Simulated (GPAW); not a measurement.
## Fe6 on Ru4 0001: which magnetic order is lowest

Does Fe6 on Ru4 0001 prefer parallel or opposed moments, or none?

Program: GPAW 26.7.0. Level of theory: PBE; plane waves with GPAW's PAW setups, scalar-relativistic. Results are calculated unless marked as measured.

### Step 1. Starting point

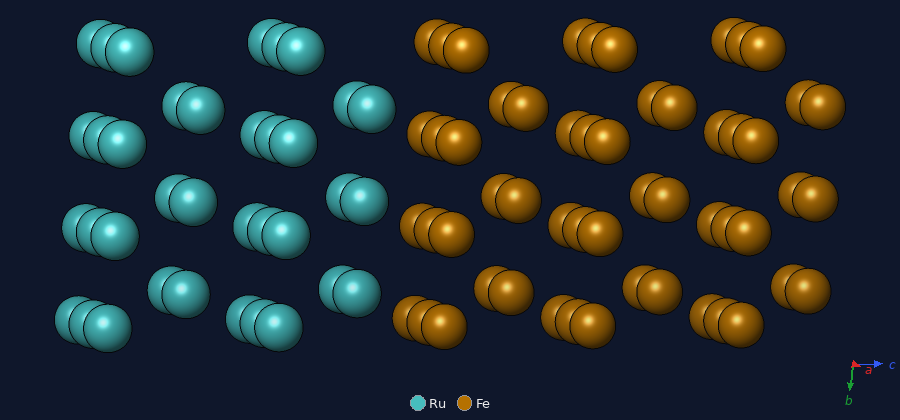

The cell as given, from the side, with the c axis across the page (ruthenium teal, iron orange). 2×3×1 cells are drawn. Some periodic images of atoms are drawn too.

The cell holds 10 atoms: 4 Ru and 6 Fe. Cell: a = 2.706 Å, b = 2.706 Å, c = 29.741 Å, α = 90.0°, β = 90.0°, γ = 120.0°. ideal sites on the substrate's mesh, layer spacings from atomic volumes, unrelaxed, 12 A of vacuum. Vacuum lies along c.

Structure file:

```cif
data_structure
_symmetry_space_group_name_H-M 'P 1'
_symmetry_Int_Tables_number 1
_cell_length_a 2.7060
_cell_length_b 2.7060
_cell_length_c 29.7405
_cell_angle_alpha 90.000
_cell_angle_beta 90.000
_cell_angle_gamma 120.000
_cell_volume 188.60
loop_
_atom_site_label
_atom_site_type_symbol
_atom_site_fract_x
_atom_site_fract_y
_atom_site_fract_z
_atom_site_occupancy
Ru1 Ru 0.00000 0.00000 0.20175 1
Ru2 Ru 0.33333 0.66667 0.27386 1
Ru3 Ru 0.00000 0.00000 0.34597 1
Ru4 Ru 0.33333 0.66667 0.41808 1
Fe5 Fe 0.00000 0.00000 0.48542 1
Fe6 Fe 0.33333 0.66667 0.54799 1
Fe7 Fe 0.00000 0.00000 0.61055 1
Fe8 Fe 0.33333 0.66667 0.67312 1
Fe9 Fe 0.00000 0.00000 0.73569 1
Fe10 Fe 0.33333 0.66667 0.79826 1
```

### Step 2. Start 1: ferro ++++++

The parallel start comes first: it fits the smallest cell, keeps the most symmetry and shows whether parallel moments form.

order1.py

```python
import json
import numpy as np
from ase import Atoms
from ase.parallel import paropen, parprint
from gpaw import GPAW

atoms = Atoms(['Ru', 'Ru', 'Ru', 'Ru', 'Fe', 'Fe', 'Fe', 'Fe', 'Fe', 'Fe'],
    cell=[[2.706, 0.0, 0.0],
         [-1.353, 2.343465, 0.0],
         [0.0, 0.0, 29.740518]],
    scaled_positions=[[0.0, 0.0, 0.201745],
         [0.333333, 0.666667, 0.273856],
         [0.0, 0.0, 0.345968],
         [0.333333, 0.666667, 0.418079],
         [0.0, 0.0, 0.485419],
         [0.333333, 0.666667, 0.547986],
         [0.0, 0.0, 0.610553],
         [0.333333, 0.666667, 0.67312],
         [0.0, 0.0, 0.735688],
         [0.333333, 0.666667, 0.798255]],
    pbc=True,
    magmoms=[0.0, 0.0, 0.0, 0.0, 2.6, 2.6, 2.6, 2.6, 2.6, 2.6])
atoms.calc = GPAW(mode={'name': 'pw', 'ecut': 450},
    xc='PBE',
    kpts={'size': (18, 18, 1), 'gamma': True},
    occupations={'name': 'fermi-dirac', 'width': 0.05},
    convergence={'density': 1e-05, 'energy': 1e-05},
    maxiter=200,
    mixer={'name': 'pulay', 'beta': 0.03, 'nmaxold': 8, 'weight': 100},
    symmetry={'tolerance': 1e-4},
    txt='order1.txt')
e = atoms.get_potential_energy(force_consistent=True)
res = {'free_energy': e, 'energy_sigma0': atoms.get_potential_energy(), 'fermi_energy': atoms.calc.get_fermi_level()}
res['moments'] = atoms.get_magnetic_moments().tolist()
res['total'] = atoms.get_magnetic_moment()
parprint('site moments (muB):', np.round(res['moments'], 3))
parprint(f"total moment: {res['total']:.3f} muB")
parprint(f'free energy: {e:.6f} eV')
atoms.calc.write('order1.gpw')
with paropen('results.json', 'w') as f:
    json.dump(res, f)
```

On the command line:

```
OMP_NUM_THREADS=1 mpirun -n 4 gpaw python order1.py > order1.log
```

Numbers of over 12 decimals in the logs are rounded to 6 here.

Log:

```text
site moments (muB): [-0.008  0.025 -0.048 -0.133  1.998  2.162  2.07   2.097  2.327  2.748]
total moment: 13.361 muB
free energy: -87.989122 eV

--- order1.txt ---
Input parameters:
  mode=PW(ecut=450),
  convergence={'density': 1e-05, 'energy': 1e-05},
  kpts=MonkhorstPack(size=(18, 18, 1), gamma=True),
  maxiter=200,
  mixer=Pulay(name='pulay', nmaxold=8, beta=0.03, weight=100, sigma=0.015, g_ss=None),
  occupations=Occupations(name='fermi-dirac', width=0.05),
  symmetry=Symmetry(tolerance=0.0001),
  xc=XC(name='PBE')

Diagonalizing LCAO Hamiltonian
Converting LCAO to pw mode

        Fe

       Fe
        Fe

       Fe

        Fe

       Fe

        Ru

       Ru

        Ru

       Ru

Atoms  # Å, Bohr magnetons
|   | symbol |         x |        y |         z |    initial magnetic moments |
|---|--------|-----------|----------|-----------|-----------------------------|
| 0 |     Ru |  0.000000 | 0.000000 |  6.000001 | ( 0.0000,  0.0000,  0.0000) |
| 1 |     Ru | -0.000001 | 1.562311 |  8.144619 | ( 0.0000,  0.0000,  0.0000) |
| 2 |     Ru |  0.000000 | 0.000000 | 10.289268 | ( 0.0000,  0.0000,  0.0000) |
| 3 |     Ru | -0.000001 | 1.562311 | 12.433886 | ( 0.0000,  0.0000,  0.0000) |
| 4 |     Fe |  0.000000 | 0.000000 | 14.436613 | ( 0.0000,  0.0000,  2.6000) |
| 5 |     Fe | -0.000001 | 1.562311 | 16.297387 | ( 0.0000,  0.0000,  2.6000) |
| 6 |     Fe |  0.000000 | 0.000000 | 18.158162 | ( 0.0000,  0.0000,  2.6000) |
| 7 |     Fe | -0.000001 | 1.562311 | 20.018937 | ( 0.0000,  0.0000,  2.6000) |
| 8 |     Fe |  0.000000 | 0.000000 | 21.879742 | ( 0.0000,  0.0000,  2.6000) |
| 9 |     Fe | -0.000001 | 1.562311 | 23.740517 | ( 0.0000,  0.0000,  2.6000) |

Unit cell  # Å
| periodic |         x |        y |         z |   lengths |     angles |
|----------|-----------|----------|-----------|-----------|------------|
|      yes |  2.706000 | 0.000000 |  0.000000 |  2.706000 |  90.000000 |
|      yes | -1.353000 | 2.343465 |  0.000000 |  2.706000 |  90.000000 |
|      yes |  0.000000 | 0.000000 | 29.740518 | 29.740518 | 119.999997 |

Number of symmetries: 6

BZ-sampling:
  Number of BZ points: 324
  Number of IBZ points: 37

  Monkhorst-Pack size: [18, 18, 1]
  Monkhorst-Pack shift: [0.027778, 0.027778, 0.0]

K-points  # in reciprocal-cell coordinates
|     |                                coordinates |     weight |
|-----|--------------------------------------------|------------|
|   0 | ( -0.00000000,  -0.00000000,   0.00000000) | 0.00308642 |
|   1 | (  0.05555556,  -0.00000000,   0.00000000) | 0.01851852 |
|   2 | (  0.11111111,  -0.05555556,   0.00000000) | 0.01851852 |
|   3 | (  0.11111111,  -0.00000000,   0.00000000) | 0.01851852 |
|   4 | (  0.16666667,  -0.05555556,   0.00000000) | 0.03703704 |
|   5 | (  0.16666667,  -0.00000000,   0.00000000) | 0.01851852 |
|   6 | (  0.22222222,  -0.11111111,   0.00000000) | 0.01851852 |
|   7 | (  0.22222222,  -0.05555556,   0.00000000) | 0.03703704 |
|   8 | (  0.22222222,  -0.00000000,   0.00000000) | 0.01851852 |
|   9 | (  0.27777778,  -0.11111111,   0.00000000) | 0.03703704 |
| ... |                                            |            |
|  36 | (  0.50000000,   0.50000000,   0.00000000) | 0.00925926 |

Plane wave coefficients: 4114
Cutoff: 450.000000 eV

Spin-components: 2 (collinear spins)
Bands:           81
Projectors:      60
Spin-degeneracy: 1
Datatype:        complex128

Parallelization:
  kpt:    4
  domain: 1
  band:   1

Density:
  Valence electrons: 112.0
  Components: 2
  Grid points: [ 14  14 147]
  Charge: 0.0  # |e|

Potential:
  Grid points: [ 14  14 147]

species:
  Ru:
    name:    Ruthenium
    Z:       44.0
    valence: 16
    core:    28
    charge:  0.0  # [|e|]
    compensation charges:
      type: gauss
      rc: 0.39  # [Å]
      lmax: 2
    cutoffs:
      filter: 2.16  # [Å]
      core: 1.30  # [Å]
    projectors
    | kind |    occ | energy [eV] | rcut [Å] |
    |------|--------|-------------|----------|
    |   4s |  2.000 |     -76.316 |    1.281 |
    |   5s |  1.000 |      -4.236 |    1.281 |
    |   4p |  6.000 |     -46.423 |    1.286 |
    |   5p |  0.000 |      -0.913 |    1.286 |
    |   4d |  7.000 |      -5.203 |    1.254 |
    |    d |        |      22.008 |    1.254 |

    Using partial waves for Ru as LCAO basis

  Fe:
    name:    Iron
    Z:       26.0
    valence: 8
    core:    18
    charge:  0.0  # [|e|]
    compensation charges:
      type: gauss
      rc: 0.33  # [Å]
      lmax: 2
    cutoffs:
      filter: 2.06  # [Å]
      core: 2.67  # [Å]
    projectors
    | kind |    occ | energy [eV] | rcut [Å] |
    |------|--------|-------------|----------|
    |   4s |  2.000 |      -5.291 |    1.164 |
    |   4p |  0.000 |      -1.326 |    1.058 |
    |   3d |  6.000 |      -7.505 |    1.058 |
    |    s |        |      21.920 |    1.164 |
    |    p |        |      25.885 |    1.058 |
    |    d |        |      19.706 |    1.058 |

    Using partial waves for Fe as LCAO basis

Reference energy: -700697.227531  # eV

eigensolver:
  PPCG
  Converge bands: occupied
  niter=2

density mixing:
  Pulay-Mixer
  Linear mixing parameters: 0.03
  Old densities: 8
  Fourier metric: weight=100, sigma=0.015

occupation numbers:
  Fermi-Dirac:
    width: 0.0500  # eV

poisson solver:
  ecut: 3600.000000  # eV

xc functional:
  name: PBE with 2 nearest neighbor stencil

convergence criteria:
- Maximum integral of absolute [dens]ity change: 1e-05 electrons / valence electron
- Maximum [total energy] change in last 3 cyles: 1e-05 eV / valence electron
- Maximum integral of absolute [eigenst]ate change: 4e-08 eV^2 / valence electron
maximum number of iterations: 200

SCF iterations
|iter     |      energy | eigst |  dens |  magmom |
|---------|-------------|-------|-------|---------|
|iter:   1|       0s | -119.988692 | +0.30 |       | +15.6248|
|iter:   2|      10s |-1051.812094 | +1.86 | -0.47 | +15.3220|
|iter:   3|      21s | -167.070102 | +1.02 | -0.10 | +15.2021|
|iter:   4|      31s | -113.605464 | +0.81 | -0.50 | +15.2152|
|iter:   5|      42s |  -93.932018 | +0.05 | -0.66 | +15.2175|
|iter:   6|      53s |  -94.512370 | -1.24 | -0.89 | +15.2119|
|iter:   7|      63s |  -92.006813 | -2.06 | -0.88 | +15.2158|
|iter:   8|      73s |  -92.512733 | -1.65 | -1.00 | +15.2032|
|iter:   9|      84s |  -91.697772 | -2.72 | -0.88 | +15.1471|
|iter:  10|      94s |  -91.093362 | -2.58 | -0.92 | +15.0123|
[... 76 iterations left out ...]
|iter:  87|     821s |  -87.928255c| -8.83c| -4.71 | +13.3604|
|iter:  88|     826s |  -87.928255c| -8.81c| -4.73 | +13.3606|
|iter:  89|     830s |  -87.928257c| -8.56c| -4.78 | +13.3611|
|iter:  90|     835s |  -87.928258c| -8.59c| -4.80 | +13.3614|
|iter:  91|     840s |  -87.928258c| -8.79c| -4.82 | +13.3615|
|iter:  92|     845s |  -87.928258c| -8.12c| -4.81 | +13.3616|
|iter:  93|     850s |  -87.928258c| -8.75c| -4.88 | +13.3617|
|iter:  94|     855s |  -87.928258c| -8.69c| -4.89 | +13.3614|
|iter:  95|     860s |  -87.928258c| -8.90c| -4.95 | +13.3612|
|iter:  96|     865s |  -87.928258c| -9.06c| -5.02c| +13.3610|

Converged in 96 steps
Energy contributions relative to reference atoms: (reference = -700697.227531)

Energy contributions:
  Kinetic:          34.261769
  Coulomb:         -41.459416
  Zero:              0.135870
  External:          0.000000
  Xc:              -80.805617
  Entropy:          -0.121728
  Spinorbit:         0.000000
  ----------------------------
  Free energy:     -87.989122
  Extrapolated:    -87.928258

dipole moment: (-32.072350, -26.250144, 0.069769)  # |e|*Ang

Total magnetic moment: (0.000000, 0.000000, 13.360999)

Local magnetic moments
|        x |        y |         z |
|----------|----------|-----------|
| 0.000000 | 0.000000 | -0.008348 |  # Ru   0
| 0.000000 | 0.000000 |  0.024886 |  # Ru   1
| 0.000000 | 0.000000 | -0.048398 |  # Ru   2
| 0.000000 | 0.000000 | -0.133011 |  # Ru   3
| 0.000000 | 0.000000 |  1.997775 |  # Fe   4
| 0.000000 | 0.000000 |  2.161536 |  # Fe   5
| 0.000000 | 0.000000 |  2.069918 |  # Fe   6
| 0.000000 | 0.000000 |  2.096918 |  # Fe   7
| 0.000000 | 0.000000 |  2.326689 |  # Fe   8
| 0.000000 | 0.000000 |  2.747501 |  # Fe   9

Fermi level: 6.034
Eigenvalues  # (at kpt = [-0.000, -0.000, 0.000])
| band index |      eig [eV] | occ [0-1] |      eig [eV] | occ [0-1] |
|------------|---------------|-----------|---------------|-----------|
|          0 |       -67.158 |     1.000 |       -67.147 |     1.000 |
|        ... |               |           |               |           |
|         53 |         4.355 |     1.000 |         6.172 |     0.060 |
|         54 |         4.407 |     1.000 |         6.187 |     0.045 |
|         55 |         4.520 |     1.000 |         6.188 |     0.044 |
|         56 |         4.520 |     1.000 |         6.430 |     0.000 |
|         57 |         4.948 |     1.000 |         6.430 |     0.000 |
|         58 |         4.948 |     1.000 |         6.465 |     0.000 |
|         59 |         5.170 |     1.000 |         6.617 |     0.000 |
|         60 |         5.267 |     1.000 |         6.760 |     0.000 |
|         61 |         5.267 |     1.000 |         6.760 |     0.000 |
|         62 |         5.513 |     1.000 |         6.846 |     0.000 |
|         63 |         5.513 |     1.000 |         7.066 |     0.000 |
|         64 |         5.765 |     0.995 |         7.074 |     0.000 |
|         65 |         5.765 |     0.995 |         7.074 |     0.000 |
|         66 |         5.900 |     0.936 |         7.203 |     0.000 |
|         67 |         5.900 |     0.936 |         7.203 |     0.000 |
|        ... |               |           |               |           |
|         80 |        14.975 |     0.000 |        15.405 |     0.000 |

No gap
No difference between direct/indirect transitions
```

Elapsed: 15 min, on 4 MPI ranks of Arm Neoverse V2, shared host; peak memory 1.4 GiB; 59 min of CPU time.

Spin moment in the augmentation sphere by atom:

```csv
atom,spin moment in the augmentation sphere (μB)
Ru1,-0.01
Ru2,0.02
Ru3,-0.05
Ru4,-0.13
Fe5,2.00
Fe6,2.16
Fe7,2.07
Fe8,2.10
Fe9,2.33
Fe10,2.75
```

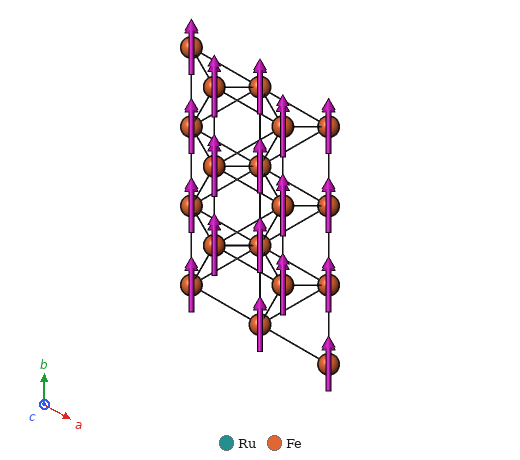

Spin moment in the augmentation sphere as arrows, the longest 2.75 μB. Up and down stand for the sign. Arrows give size and sign along the axis of quantisation, drawn up and down the page. 2×3×1 cells are drawn. Some periodic images of atoms are drawn too.

Numbers from this step:

| Quantity | Value |
| --- | --- |
| magnetization | 13.36 μB |
| final state | ferromagnetic |

After 96 cycles the largest moment stands at 2.75 μB.

(Part 1 of 2 ends here.)

[Logs and program files are shortened in this print: banners, set-up blocks, solver, clock and traceback lines can be left out without a mark of their own.]

[Logs are printed without paths, hosts, clocks, repeated set-up lines and the standing remarks that a program may print on its own settings, such as how far it seeks lower states.]

[Hosts, paths, dates, database ids (printed as entryN), source tags and the programs' standing remarks are cut or masked in the printed files.]

[Where a cell is said to come from a database of computed structures, the database is the Materials Project.]
